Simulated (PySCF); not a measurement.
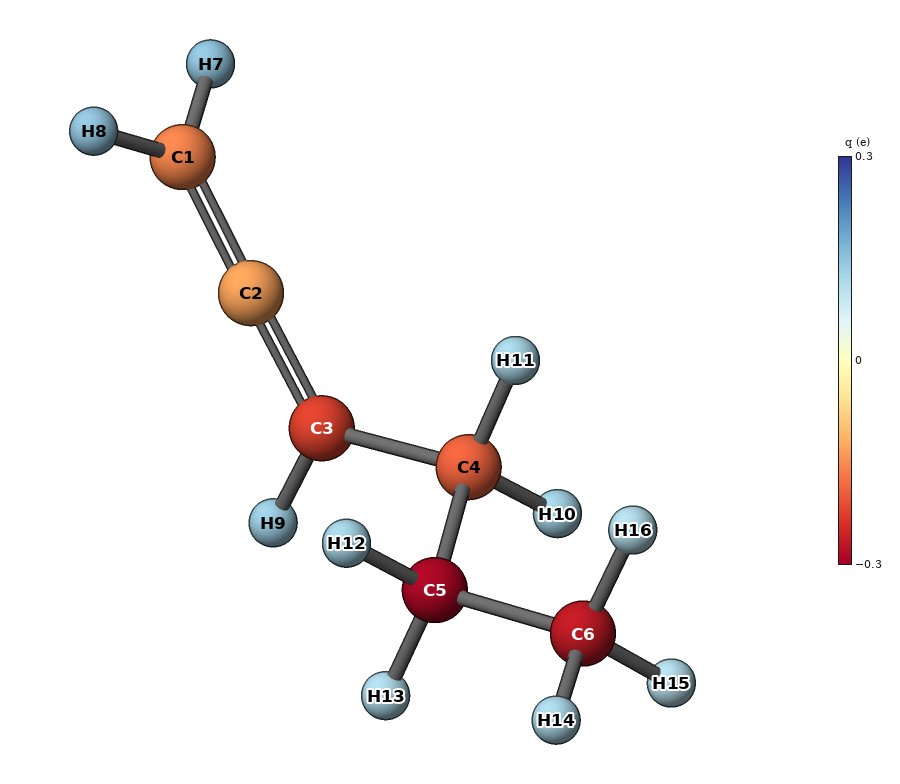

Atoms are coloured by their Mulliken charges. The geometry was computed by an optimisation with GFN2-xTB. No frequency run is at hand to confirm it as a minimum. Method: PBE0/pcSseg-1, gas phase (PySCF 2.14.0).

Give the Mulliken charges atom by atom.

| atom | value (e) |
| --- | --- |
| C1 | −0.15 |
| C2 | −0.13 |
| C3 | −0.22 |
| C4 | −0.19 |
| C5 | −0.29 |
| C6 | −0.26 |
| H7 | 0.14 |
| H8 | 0.14 |
| H9 | 0.13 |
| H10 | 0.13 |
| H11 | 0.12 |
| H12 | 0.12 |
| H13 | 0.11 |
| H14 | 0.12 |
| H15 | 0.11 |
| H16 | 0.11 |

Mulliken values depend strongly on the basis set and can even reverse the polarity of a bond.

Timing: the PBE0/pcSseg-1 NMR shielding run behind this (16 atoms in its input) took 18 s of wall time on one thread of Arm Neoverse V2, with a peak memory of 0.71 GiB. The host was shared with other jobs.
